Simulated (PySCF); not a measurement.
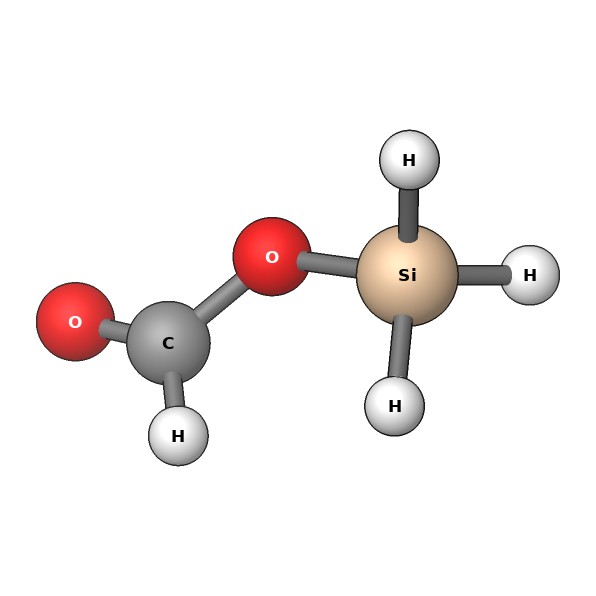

A ball-and-stick model of a molecule.

Computed geometry: PBE0-D4/def2-TZVP optimisation. No frequency run is at hand to confirm it as a minimum.

> Which formula does it have?

CH₄O₂Si, 8 atoms: 1 carbon, 4 hydrogen, 2 oxygen and 1 silicon.

> How many bonds of each kind are drawn?

3 Si–H, 2 C–O, 1 O–Si, 1 C–H. Sticks follow a distance rule.

Cost: the PBE0-D4/def2-TZVP run behind this (8 atoms in its input) took 1.9 min on 4 threads of Arm Neoverse V2. The host was shared with other jobs.
